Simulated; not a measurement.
# Neighbours in Ca₃PbO, shell by shell

Ca₃PbO in the cubic space group Pm3̄m, with a = 4.728 Å. The picture shows the structure after relaxing cell and atoms with LDA.

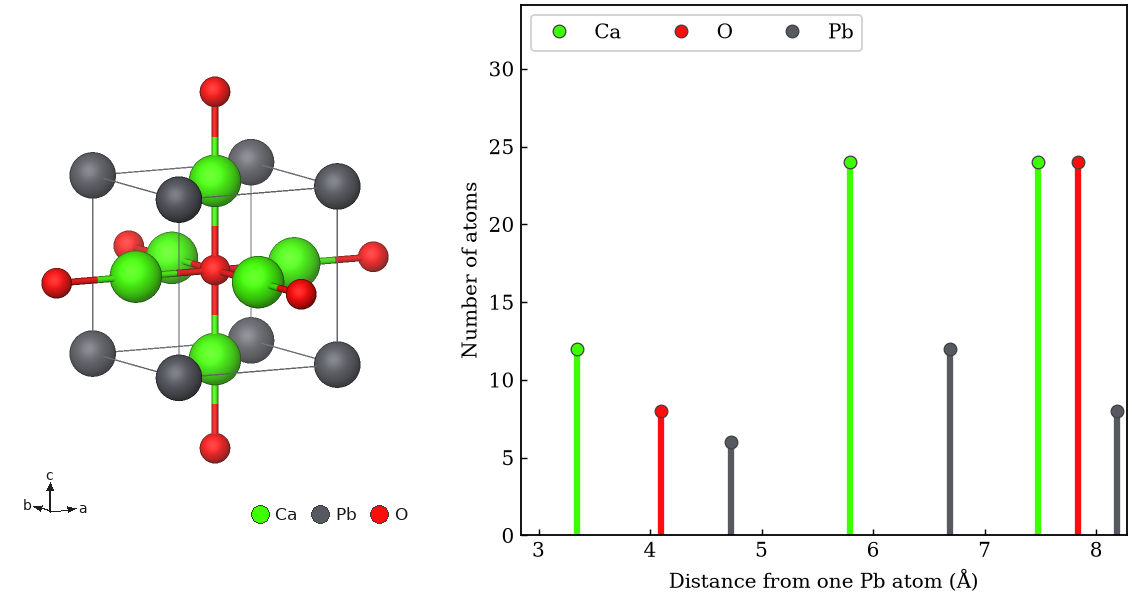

Counting outward from one Pb, the atoms come in shells: 12 Ca at 3.34 Å, 8 O at 4.09 Å, 6 Pb at 4.73 Å and 24 Ca at 5.79 Å. A pair distribution function has its peaks at these distances, each broadened by the atoms' motion. The nearest other Pb atoms lie 4.73 Å away, 1.41 times as far as the first shell.

```
distance (Å)  element  atoms
       3.343       Ca     12
       4.094        O      8
       4.728       Pb      6
       5.790       Ca     24
       6.686       Pb     12
       7.475       Ca     24
       7.840        O     24
       8.188       Pb      8
```

Cost of the run (cell relaxation, LDA, Ca3PbO, 5 atoms, k-mesh 8×8×8, cutoff 420 eV): 3.1 s of wall time on 4 threads of Arm Neoverse V2, shared host.
